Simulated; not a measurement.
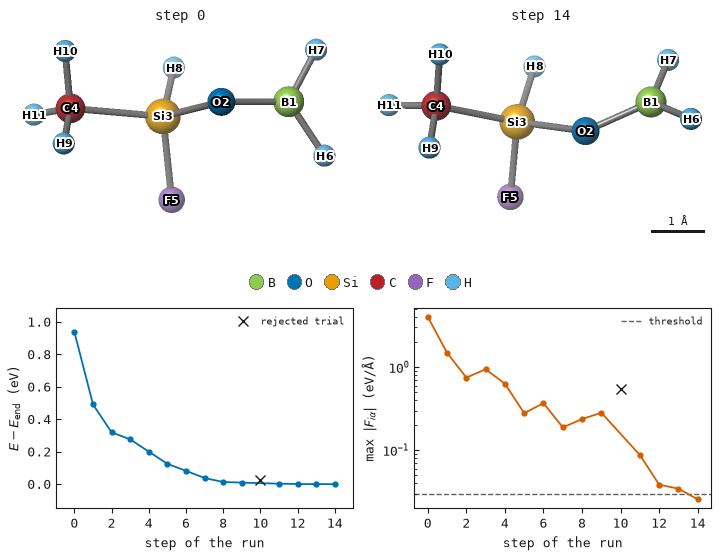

First and last geometry of a relaxation of CH6BFOSi (coarse preliminary run), with the history of the run. The picture is a ball-and-stick view, seen at a tilt.

The start comes from a force field.

These are results of RKS PBE-D4/def2-SVP, not measurements.

Input
```yaml
crystal:
  periodic: [false, false, false]
  atoms:
    - {symbol: B, position_ang: [-0.499300, 1.660500, 1.421900]}
    - {symbol: O, position_ang: [0.359200, 0.602000, 1.097600]}
    - {symbol: Si, position_ang: [-0.222400, -0.045600, -0.408900]}
    - {symbol: C, position_ang: [0.845700, -1.590100, -0.779400]}
    - {symbol: F, position_ang: [0.057300, 1.063100, -1.653600]}
    - {symbol: H, position_ang: [-0.293100, 2.819600, 1.054200]}
    - {symbol: H, position_ang: [-1.482300, 1.512400, 2.073300]}
    - {symbol: H, position_ang: [-1.581000, -0.372200, -0.318000]}
    - {symbol: H, position_ang: [1.855700, -1.341700, -0.806500]}
    - {symbol: H, position_ang: [0.614300, -2.340200, 0.058000]}
    - {symbol: H, position_ang: [0.411400, -2.024700, -1.718000]}
basis:
  gaussian: {orbitals: def2-SVP}
hamiltonian: {xc: pbe, dispersion: d4}
relax: {f_tol: 0.03, max_steps: 200}
```

Command:
```bash
dft run in.yaml --threads 4 --pin off --events-out ev --progress --plain --max-ram 10444MiB
```

Q: Read the history and describe the run.

A: It converged. After 13 accepted moves (14 points after the start) the energy has fallen by 0.937 eV. The largest force component goes from 4 to 0.026 eV/Å. The line search rejected the trial step at point 10 of the run, counted from 0. The atom that moves furthest after the best rigid fit is H6 (1.32 Å). By element the largest moves are H 1.32 Å, O 0.73 Å, F 0.61 Å, Si 0.27 Å, C 0.12 Å, B 0.11 Å. Some distances before and after: Si3–H8 1.400 → 1.498 Å, C4–H9 1.040 → 1.109 Å, Si3–C4 1.914 → 1.859 Å, Si3–F5 1.690 → 1.635 Å. Among the angles between lasting bonds that change: B1–O2–Si3 106.1° → 131.3°, H9–C4–H11 116.5° → 108.5°, H6–B1–H7 114.8° → 122.0°. Among other motions, groups turn about B1–O2 by about 90°, O2–Si3 by about 45°.

```json
{"step": "0", "E − E(0), eV": "0.0000", "largest force component, eV/Å": "4.0275", "note": ""}
{"step": "1", "E − E(0), eV": "-0.4463", "largest force component, eV/Å": "1.4847", "note": ""}
{"step": "2", "E − E(0), eV": "-0.6180", "largest force component, eV/Å": "0.7480", "note": ""}
{"step": "3", "E − E(0), eV": "-0.6613", "largest force component, eV/Å": "0.9418", "note": ""}
{"step": "4", "E − E(0), eV": "-0.7372", "largest force component, eV/Å": "0.6314", "note": ""}
{"step": "5", "E − E(0), eV": "-0.8125", "largest force component, eV/Å": "0.2786", "note": ""}
{"step": "6", "E − E(0), eV": "-0.8556", "largest force component, eV/Å": "0.3687", "note": ""}
{"step": "7", "E − E(0), eV": "-0.9000", "largest force component, eV/Å": "0.1879", "note": ""}
{"step": "8", "E − E(0), eV": "-0.9243", "largest force component, eV/Å": "0.2368", "note": ""}
{"step": "9", "E − E(0), eV": "-0.9280", "largest force component, eV/Å": "0.2823", "note": ""}
{"step": "10", "E − E(0), eV": "-0.9099", "largest force component, eV/Å": "0.5501", "note": "rejected"}
{"step": "11", "E − E(0), eV": "-0.9347", "largest force component, eV/Å": "0.0873", "note": ""}
{"step": "12", "E − E(0), eV": "-0.9367", "largest force component, eV/Å": "0.0384", "note": ""}
{"step": "13", "E − E(0), eV": "-0.9373", "largest force component, eV/Å": "0.0344", "note": ""}
{"step": "14", "E − E(0), eV": "-0.9375", "largest force component, eV/Å": "0.0256", "note": ""}
```

Run time: the run behind this (11 atoms in its input) took 18 s of wall time on 4 threads of Arm Neoverse V2. The host was shared, and the program was a development build.
